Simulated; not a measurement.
# Au(100) / 1 layer Al(100) / Au(100): resistance against film thickness, part 2 of 2

Wanted: interface resistance and thickness dependence for Au(100) / 1 layer Al(100) / Au(100).

unnamed code; plane-wave DFT, PBE, PAW files; ballistic transport by layer matching (Landauer), zero bias.

So far, lead conductance per cell (G₀): step 2 (with 1 layer) 0.948.

**4. With 5 layers, k-mesh 13×13×1, film layers 5**

The stack now holds 5 film layers; the k-mesh follows the cell, and the energies span -0.27 to 0.27 eV.

System of this step: Au(100) / 5 layers Al(100) / Au(100). The cell holds 13 atoms: 8 Au and 5 Al. Cell: a = 2.884 Å, b = 2.884 Å, c = 26.362 Å, α = 86.9°, β = 86.9°, γ = 90.0°. It derives from Au and Al. Regions: lead, 8 atoms (8 Au); films, 5 atoms (5 Al). The structure is stacked along c, and the current runs across the ab planes.

Contents of input.yaml:

```yaml
crystal:
  lattice:
    - [2.8837582304, 0.0, 0.0]
    - [0.0, 2.8837582304, 0.0]
    - [1.4418791152, 1.4418791152, 26.2832069884]
  atoms:
    - { symbol: Au, position: [0.980604298, 0.980604298, 0.038791404] }
    - { symbol: Au, position: [0.441812894, 0.441812894, 0.1163742119] }
    - { symbol: Au, position: [0.9030214901, 0.9030214901, 0.1939570199] }
    - { symbol: Au, position: [0.3642300861, 0.3642300861, 0.2715398278] }
    - { symbol: Al, position: [0.8258675073, 0.8258675073, 0.3482649854] }
    - { symbol: Al, position: [0.2879337536, 0.2879337536, 0.4241324927] }
    - { symbol: Al, position: [0.75, 0.75, 0.5] }
    - { symbol: Al, position: [0.2120662464, 0.2120662464, 0.5758675073] }
    - { symbol: Al, position: [0.6741324927, 0.6741324927, 0.6517350146] }
    - { symbol: Au, position: [0.1357699139, 0.1357699139, 0.7284601722] }
    - { symbol: Au, position: [0.5969785099, 0.5969785099, 0.8060429801] }
    - { symbol: Au, position: [0.058187106, 0.058187106, 0.8836257881] }
    - { symbol: Au, position: [0.519395702, 0.519395702, 0.961208596] }
kpoints:
  mp_grid: { grid: [13, 13, 1] }
hamiltonian:
  xc: pbe
scf:
  occupations: { method: fermi_dirac, width: 0.1 }
output:
  transmission:
    leads: [[0, 1]]
    kmesh: [26, 26]
    e_range: [-0.27, 0.27]
    de: 0.036
  write_potential: true
  write_density: true
  volumetric_format: npy
```

Launch:

```console
$ dft run input.yaml --threads 4 --pin off --max-ram 8192MiB --backend cpu --events-out ev --progress --plain --runs-dir out
```

Numbers of over 12 decimals in the logs are rounded to 6 here.

The program printed:

```text
[...]
Crystal: 13 atoms, lattice volume = 218.573 Å³
Basis set: ecut = 420 eV, 4251 PW (Γ)
Bands: 101, of which v1, the nominal top of the filled ones, is band 84 counted from 1 (83 counted from 0)
Symmetry: 4 space group operations
k-points: 49 of 169
[...]
--- Transmission ---
  basis      : 69 plane waves across, 37 finite elements along
  points     : 183, standing for a mesh of 26 x 26
[...]
filled         : 40.6 meV over the level at which it is neutral
    channels       : 9.541420e-1 a spin
[...]
slowest decay  : 0.0187 /Å at (0.4615, 0.4231)
  junction   : crystal 0 to crystal 0, 0.70 to 24.94 Å
    transmission   : 5.246247e-1 a spin
[...]
resistance     : 9.3647e-4 Ω µm² beyond half of each lead's own
[key lines of the parts left out:]
SCF converged after 9 iterations
Free energy (F): -107882.528144 eV
Fermi energy:    16.029674 eV
```

Run time: 1.7 min. Hardware: 4 threads of Arm Neoverse V2, shared host; peak memory 1.1 GiB.

Numbers from this step:

| Quantity | Value |
| --- | --- |
| free energy | -107882.5281 eV |
| energy at zero smearing | -107882.4563 eV |
| Fermi energy | 16.03 eV |
| step of the lead's potential | 9.3 meV |
| ballistic conductance of the lead | 8.85e14 S/m² |
| estimated errors of the lead's conductance | 0, 4.9, 0.7 % (band edges, k-mesh, distance from neutral) |
| lead conductance per cell | 0.9496 G₀ |
| conductance of the junction | 4.84e14 S/m² |
| junction conductance per cell | 0.5193 G₀ |
| estimated errors of the junction's conductance | 0.1, 0, 8.3, 3.7, 1.3 % (energy step, band edges, k-mesh, leads' steps, distance from neutral) |
| area resistance that the stack adds (contact term taken off, spin by spin) | 0.9365 fΩ m² |

Per spin. The transmission, zone mean by energy, zero at the Fermi level:

| energy (eV) | transmission, zone mean |
| --- | --- |
| -0.270 | 0.502 |
| -0.234 | 0.518 |
| -0.198 | 0.526 |
| -0.162 | 0.524 |
| -0.126 | 0.507 |
| -0.090 | 0.509 |
| -0.054 | 0.511 |
| -0.018 | 0.512 |
| 0.018 | 0.525 |
| 0.054 | 0.532 |
| 0.090 | 0.525 |
| 0.126 | 0.531 |
| 0.162 | 0.545 |
| 0.198 | 0.541 |
| 0.234 | 0.544 |
| 0.270 | 0.560 |

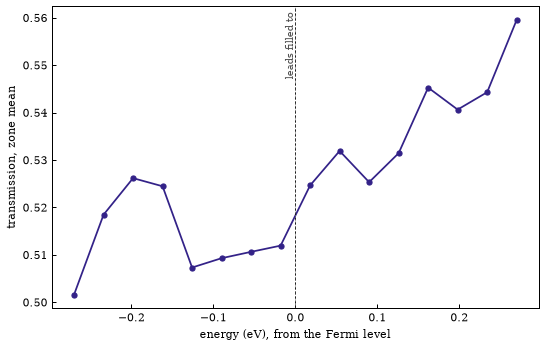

Transmission, zone mean against energy.

The conductance of the junction is 4.8e14 S/m², 15 % under the 5.7e14 S/m² of the last finished run, no more than the error estimates, leads' steps apart, of 7.4 and 8.3 % together.

**5. With 7 layers, k-mesh 13×13×1, film layers 7**

The stack now holds 7 film layers; the k-mesh follows the cell, and the energies span -0.27 to 0.27 eV.

System of this step: Au(100) / 7 layers Al(100) / Au(100). The cell holds 15 atoms: 8 Au and 7 Al. Its edges and angles: a = 2.884 Å, b = 2.884 Å, c = 30.340 Å, α = 87.3°, β = 87.3°, γ = 90.0°. It derives from Au and Al. Regions: lead, 8 atoms (8 Au); films, 7 atoms (7 Al). The structure is stacked along c, and the current runs across the ab planes.

Contents of input.yaml:

```yaml
crystal:
  lattice:
    - [2.8837582304, 0.0, 0.0]
    - [0.0, 2.8837582304, 0.0]
    - [1.4418791152, 1.4418791152, 30.2712897837]
  atoms:
    - { symbol: Au, position: [0.9831595795, 0.9831595795, 0.0336808411] }
    - { symbol: Au, position: [0.4494787384, 0.4494787384, 0.1010425232] }
    - { symbol: Au, position: [0.9157978973, 0.9157978973, 0.1684042053] }
    - { symbol: Au, position: [0.3821170563, 0.3821170563, 0.2357658874] }
    - { symbol: Al, position: [0.8488085449, 0.8488085449, 0.3023829102] }
    - { symbol: Al, position: [0.3158723633, 0.3158723633, 0.3682552734] }
    - { symbol: Al, position: [0.7829361816, 0.7829361816, 0.4341276367] }
    - { symbol: Al, position: [0.25, 0.25, 0.5] }
    - { symbol: Al, position: [0.7170638184, 0.7170638184, 0.5658723633] }
    - { symbol: Al, position: [0.1841276367, 0.1841276367, 0.6317447266] }
    - { symbol: Al, position: [0.6511914551, 0.6511914551, 0.6976170898] }
    - { symbol: Au, position: [0.1178829437, 0.1178829437, 0.7642341126] }
    - { symbol: Au, position: [0.5842021027, 0.5842021027, 0.8315957947] }
    - { symbol: Au, position: [0.0505212616, 0.0505212616, 0.8989574768] }
    - { symbol: Au, position: [0.5168404205, 0.5168404205, 0.9663191589] }
kpoints:
  mp_grid: { grid: [13, 13, 1] }
hamiltonian:
  xc: pbe
scf:
  occupations: { method: fermi_dirac, width: 0.1 }
output:
  transmission:
    leads: [[0, 1]]
    kmesh: [26, 26]
    e_range: [-0.27, 0.27]
    de: 0.036
  write_potential: true
  write_density: true
  volumetric_format: npy
```

The program printed:

```text
[...]
Crystal: 15 atoms, lattice volume = 251.738 Å³
Basis set: ecut = 420 eV, 4905 PW (Γ)
Bands: 104, of which v1, the nominal top of the filled ones, is band 87 counted from 1 (86 counted from 0)
Symmetry: 4 space group operations
k-points: 49 of 169
[...]
--- Transmission ---
  basis      : 69 plane waves across, 42 finite elements along
  points     : 183, standing for a mesh of 26 x 26
[...]
filled         : 32.0 meV over the level at which it is neutral
    channels       : 9.423077e-1 a spin
[...]
slowest decay  : 0.0223 /Å at (0.5000, 0.2308)
  junction   : crystal 0 to crystal 0, 0.70 to 28.93 Å
    transmission   : 5.235349e-1 a spin
[...]
resistance     : 9.5437e-4 Ω µm² beyond half of each lead's own
[key lines of the parts left out:]
SCF converged after 10 iterations
Free energy (F): -108957.562886 eV
Fermi energy:    14.945920 eV
```

It took 1.9 min on 4 threads; peak memory 1.3 GiB.

This step gave:

```yaml
free_energy: -108957.5629 eV
energy_at_zero_smearing: -108957.4797 eV
fermi_energy: 14.95 eV
step_of_the_lead_s_potential: 8.1 meV
ballistic_conductance_of_the_lead: 8.83e14 S/m²
estimated_errors_of_the_lead_s_conductance: 0, 5, 0.5 % (band edges, k-mesh, distance from neutral)
lead_conductance_per_cell: 0.9479 G₀
conductance_of_the_junction: 4.79e14 S/m²
junction_conductance_per_cell: 0.5144 G₀
estimated_errors_of_the_junction_s_conductance: 0.1, 0, 8.6, 3.5, 2.1 % (energy step, band edges, k-mesh, leads' steps, distance from neutral)
area_resistance_that_the_stack_adds_contact_term_taken_off_spin_by_spin: 0.9544 fΩ m²
```

Per spin. Table of transmission, zone mean by energy, zero at the Fermi level:

| energy (eV) | transmission, zone mean |
| --- | --- |
| -0.270 | 0.460 |
| -0.234 | 0.459 |
| -0.198 | 0.465 |
| -0.162 | 0.475 |
| -0.126 | 0.475 |
| -0.090 | 0.484 |
| -0.054 | 0.495 |
| -0.018 | 0.511 |
| 0.018 | 0.524 |
| 0.054 | 0.547 |
| 0.090 | 0.533 |
| 0.126 | 0.536 |
| 0.162 | 0.559 |
| 0.198 | 0.551 |
| 0.234 | 0.537 |
| 0.270 | 0.519 |

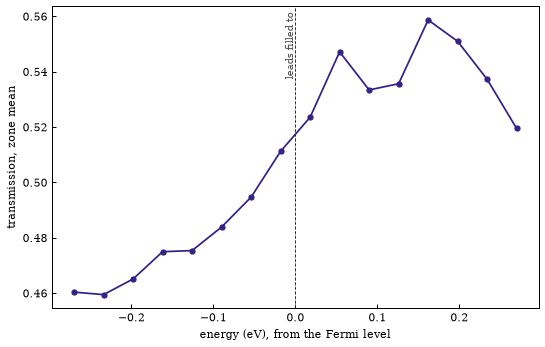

Transmission, zone mean, plotted against energy.

The conductance of the junction is 4.8e14 S/m², 0.95 % under the 4.8e14 S/m² of the last finished run, within the error estimates, leads' steps apart, of 8.3 and 8.6 %.

**6. With 9 layers, k-mesh 13×13×1, film layers 9**

The stack now holds 9 film layers; the k-mesh follows the cell, and the energies span -0.27 to 0.27 eV.

System of this step: Au(100) / 9 layers Al(100) / Au(100). The cell holds 17 atoms: 8 Au and 9 Al. Its edges and angles: a = 2.884 Å, b = 2.884 Å, c = 34.320 Å, α = 87.6°, β = 87.6°, γ = 90.0°. It derives from Au and Al. Regions: lead, 8 atoms (8 Au); films, 9 atoms (9 Al). The structure is stacked along c, and the current runs across the ab planes.

Contents of input.yaml:

```yaml
crystal:
  lattice:
    - [2.8837582304, 0.0, 0.0]
    - [0.0, 2.8837582304, 0.0]
    - [1.4418791152, 1.4418791152, 34.259372579]
  atoms:
    - { symbol: Au, position: [0.9851199479, 0.9851199479, 0.0297601043] }
    - { symbol: Au, position: [0.4553598436, 0.4553598436, 0.0892803128] }
    - { symbol: Au, position: [0.9255997393, 0.9255997393, 0.1488005213] }
    - { symbol: Au, position: [0.3958396351, 0.3958396351, 0.2083207299] }
    - { symbol: Al, position: [0.8664085182, 0.8664085182, 0.2671829637] }
    - { symbol: Al, position: [0.3373063886, 0.3373063886, 0.3253872227] }
    - { symbol: Al, position: [0.8082042591, 0.8082042591, 0.3835914818] }
    - { symbol: Al, position: [0.2791021295, 0.2791021295, 0.4417957409] }
    - { symbol: Al, position: [0.75, 0.75, 0.5] }
    - { symbol: Al, position: [0.2208978705, 0.2208978705, 0.5582042591] }
    - { symbol: Al, position: [0.6917957409, 0.6917957409, 0.6164085182] }
    - { symbol: Al, position: [0.1626936114, 0.1626936114, 0.6746127773] }
    - { symbol: Al, position: [0.6335914818, 0.6335914818, 0.7328170363] }
    - { symbol: Au, position: [0.1041603649, 0.1041603649, 0.7916792701] }
    - { symbol: Au, position: [0.5744002607, 0.5744002607, 0.8511994787] }
    - { symbol: Au, position: [0.0446401564, 0.0446401564, 0.9107196872] }
    - { symbol: Au, position: [0.5148800521, 0.5148800521, 0.9702398957] }
kpoints:
  mp_grid: { grid: [13, 13, 1] }
hamiltonian:
  xc: pbe
scf:
  occupations: { method: fermi_dirac, width: 0.1 }
output:
  transmission:
    leads: [[0, 1]]
    kmesh: [26, 26]
    e_range: [-0.27, 0.27]
    de: 0.036
  write_potential: true
  write_density: true
  volumetric_format: npy
```

The program printed:

```text
[...]
Crystal: 17 atoms, lattice volume = 284.903 Å³
Basis set: ecut = 420 eV, 5567 PW (Γ)
Bands: 108, of which v1, the nominal top of the filled ones, is band 90 counted from 1 (89 counted from 0)
Symmetry: 4 space group operations
k-points: 49 of 169
[...]
--- Transmission ---
  basis      : 69 plane waves across, 47 finite elements along
  points     : 183, standing for a mesh of 26 x 26
[...]
filled         : 27.2 meV over the level at which it is neutral
    channels       : 9.423077e-1 a spin
[...]
slowest decay  : 0.0294 /Å at (-0.4615, 0.4231)
  junction   : crystal 0 to crystal 0, 0.70 to 32.92 Å
    transmission   : 5.121082e-1 a spin
[...]
resistance     : 9.4803e-4 Ω µm² beyond half of each lead's own
[key lines of the parts left out:]
SCF converged after 10 iterations
Free energy (F): -110032.585972 eV
Fermi energy:    14.117105 eV
```

The job ended after 2.2 min (4 threads; peak memory 1.4 GiB; 8.2 min of CPU time).

Numbers from this step:

- free energy: -110032.5860 eV
- energy at zero smearing: -110032.4911 eV
- Fermi energy: 14.12 eV
- step of the lead's potential: 7.6 meV
- ballistic conductance of the lead: 8.82e14 S/m²
- estimated errors of the lead's conductance: 0, 5, 0.4 % (band edges, k-mesh, distance from neutral)
- lead conductance per cell: 0.9471 G₀
- conductance of the junction: 4.80e14 S/m²
- junction conductance per cell: 0.5157 G₀
- estimated errors of the junction's conductance: 0.1, 0, 10, 4.8, 1.2 % (energy step, band edges, k-mesh, leads' steps, distance from neutral)
- area resistance that the stack adds (contact term taken off, spin by spin): 0.9480 fΩ m²

Per spin. The transmission, zone mean by energy, zero at the Fermi level:

| energy (eV) | transmission, zone mean |
| --- | --- |
| -0.270 | 0.425 |
| -0.234 | 0.437 |
| -0.198 | 0.442 |
| -0.162 | 0.452 |
| -0.126 | 0.470 |
| -0.090 | 0.499 |
| -0.054 | 0.511 |
| -0.018 | 0.505 |
| 0.018 | 0.512 |
| 0.054 | 0.533 |
| 0.090 | 0.563 |
| 0.126 | 0.577 |
| 0.162 | 0.564 |
| 0.198 | 0.559 |
| 0.234 | 0.530 |
| 0.270 | 0.513 |

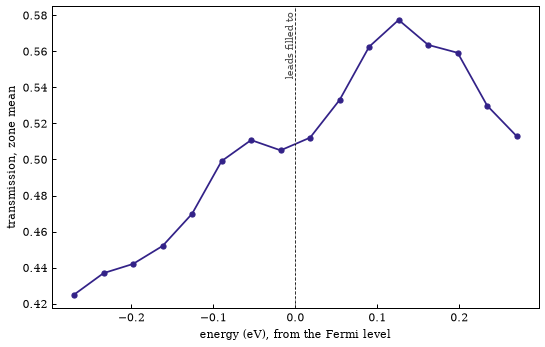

Transmission, zone mean, plotted against energy.

The conductance of the junction is 4.8e14 S/m², 0.26 % over the 4.8e14 S/m² of the last finished run, within the error estimates, leads' steps apart, of 8.6 and 10 %.

**7. All levels side by side**

Times are for 4 threads of Arm Neoverse V2, shared host. Results by setting:

| no. | film layers | area resistance that the stack adds (contact term taken off, spin by spin) (fΩ m²) | conductance of the junction (S/m²) | time | memory (GiB) |
| --- | --- | --- | --- | --- | --- |
| 1 | 1 | 0.3256 | 6.86e14 | 3.2 min | 1.1 |
| 2 | 3 | 0.6231 | 5.69e14 | 1.7 min | 1.4 |
| 3 | 5 | 0.9365 | 4.84e14 | 1.7 min | 1.1 |
| 4 | 7 | 0.9544 | 4.79e14 | 1.9 min | 1.3 |
| 5 | 9 | 0.9480 | 4.80e14 | 2.2 min | 1.4 |

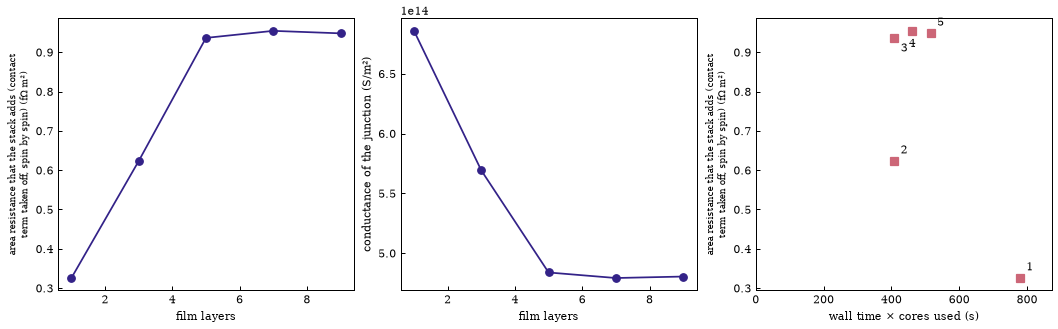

The series as plots; the last panel sets the first result against cost, with the runs numbered as in the table.

**8. With 3 layers**

This step: plane-wave DFT, PBE, PAW files; ballistic transport by layer matching (Landauer), zero bias; changed: output.transmission.kpoints = [[0, 0]], output.transmission.kmesh = [4, 4], scf.max_iter = 80.

System of this step: Au(100) / 3 layers Al(100) / Au(100). The cell holds 11 atoms: 8 Au and 3 Al. Its edges and angles: a = 2.884 Å, b = 2.884 Å, c = 22.388 Å, α = 86.3°, β = 86.3°, γ = 90.0°. It derives from Au and Al. Regions: lead, 8 atoms (8 Au); films, 3 atoms (3 Al). The structure is stacked along c, and the current runs across the ab planes.

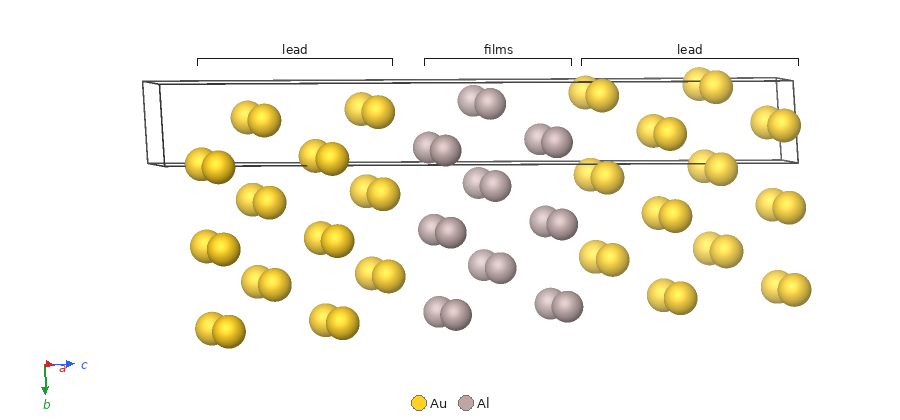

The cell of this step (gold yellow, aluminium light grey). 2×3×1 cells are drawn.

Contents of input.yaml:

```yaml
crystal:
  lattice:
    - [2.8837582304, 0.0, 0.0]
    - [0.0, 2.8837582304, 0.0]
    - [1.4418791152, 1.4418791152, 22.295124193]
  atoms:
    - { symbol: Au, position: [0.9771348549, 0.9771348549, 0.0457302902] }
    - { symbol: Au, position: [0.4314045647, 0.4314045647, 0.1371908707] }
    - { symbol: Au, position: [0.8856742744, 0.8856742744, 0.2286514511] }
    - { symbol: Au, position: [0.3399439842, 0.3399439842, 0.3201120316] }
    - { symbol: Al, position: [0.7947192261, 0.7947192261, 0.4105615479] }
    - { symbol: Al, position: [0.25, 0.25, 0.5] }
    - { symbol: Al, position: [0.7052807739, 0.7052807739, 0.5894384521] }
    - { symbol: Au, position: [0.1600560158, 0.1600560158, 0.6798879684] }
    - { symbol: Au, position: [0.6143257256, 0.6143257256, 0.7713485489] }
    - { symbol: Au, position: [0.0685954353, 0.0685954353, 0.8628091293] }
    - { symbol: Au, position: [0.5228651451, 0.5228651451, 0.9542697098] }
kpoints:
  mp_grid: { grid: [13, 13, 2] }
hamiltonian:
  xc: pbe
scf:
  occupations: { method: fermi_dirac, width: 0.1 }
  max_iter: 80
output:
  transmission:
    leads: [[0, 1]]
    kmesh: [4, 4]
    e_range: [-0.27, 0.27]
    de: 0.036
    kpoints: [[0, 0]]
  write_potential: true
  write_density: true
  volumetric_format: npy
```

The program printed:

```text
Error: inconsistent input (output.transmission.kmesh, output.transmission.kpoints): both name the wavevectors across the current: give one
```

Run time: 0.05 s. Hardware: 4 threads; peak memory 0.071 GiB.

The program refused the input before any cycle.

The program's message: “Error: inconsistent input (output.transmission.kmesh, output.transmission.kpoints): both name the wavevectors across the current: give one”

The change that led to it: output.transmission.kpoints = [[0, 0]] and output.transmission.kmesh = [4, 4].

**9. What came out**

| Property | Result |
| --- | --- |
| area resistance, 1 layer | 0.326 fΩ m² |
| area resistance, 3 layers | 0.623 fΩ m² |
| area resistance, 5 layers | 0.936 fΩ m² |
| area resistance, 7 layers | 0.954 fΩ m² |
| area resistance, 9 layers | 0.948 fΩ m² |

The stack adds 0.33 fΩ m² with 1 layer and 0.95 fΩ m² with 9. From 3 to 9 layers it grows by 52 %, though no single step exceeds the two runs' error estimates together; nothing scatters inside a perfect film, so this is no ohmic growth. Atoms sit on ideal sites and aren't relaxed. Spin-orbit coupling is left out, which matters for Au. The program's error estimates for the conductances, leads' steps apart, run from 6.3 to 10 %. Al(100) is stretched by 0.75 % in plane to fit Au(100).

[Logs are printed without paths, hosts, clocks, repeated set-up lines and the standing remarks that a program may print on its own settings, such as how far it seeks lower states.]

[Hosts, paths, dates, database ids (printed as entryN), source tags and the programs' standing remarks are cut or masked in the printed files.]
